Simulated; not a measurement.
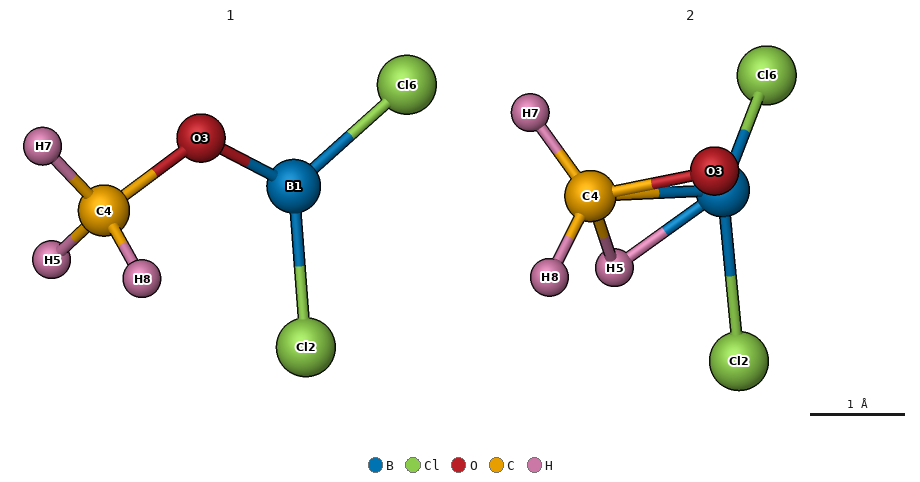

Two geometries of CH₃BCl₂O (started from a transition state, displaced along its imaginary mode), drawn at one scale. One is the start of a relaxation, the other its converged end. The picture is a ball-and-stick view, seen from a free direction.

Theory: RKS PBE0-D4/def2-TZVP. Set-up: force threshold 0.005 eV/Å; at most 200 steps.

> Which of the two is the end point?

Structure 1 is the relaxed one. O3 moves most after the best rigid fit: 1.19 Å. Largest moves by element: O 1.19 Å, H 1.15 Å, Cl 1.09 Å, B 0.48 Å, C 0.33 Å. Some distances before and after: B1–H5 1.431 → 2.761 Å, Cl2–H5 1.756 → 3.005 Å, B1–C4 1.687 → 2.426 Å, C4–H5 1.316 → 1.091 Å. Bonds break, among them: B1–H5 (1.43 → 2.76 Å). Among the angles between lasting bonds that change: B1–O3–C4 73.8° → 123.6°, H5–C4–H8 87.8° → 109.1°, H5–C4–H7 126.3° → 109.7°. Among other motions, groups turn about B1–O3 by about 75°, O3–C4 by about 75°. The energy falls by 61.3 kcal/mol in 32 accepted moves (38 points after the start). The largest force component goes from 2 to 0.0025 eV/Å. The line search rejected the trial steps at points 15, 17, 23, 24, 32, 37 of the run, counted from 0. The forces were under the threshold at step 33 (counted from 0), but the run went on from there.

Cost: the PBE0-D4/def2-TZVP run behind this (8 atoms in its input) took 1.8 min of wall time on 4 threads of Arm Neoverse V2. Launch command: `dft run in.yaml --threads 4 --pin off --events-out ev --progress --plain --max-ram 9574MiB`. The host was shared, so the time is rough. The program was a development build.
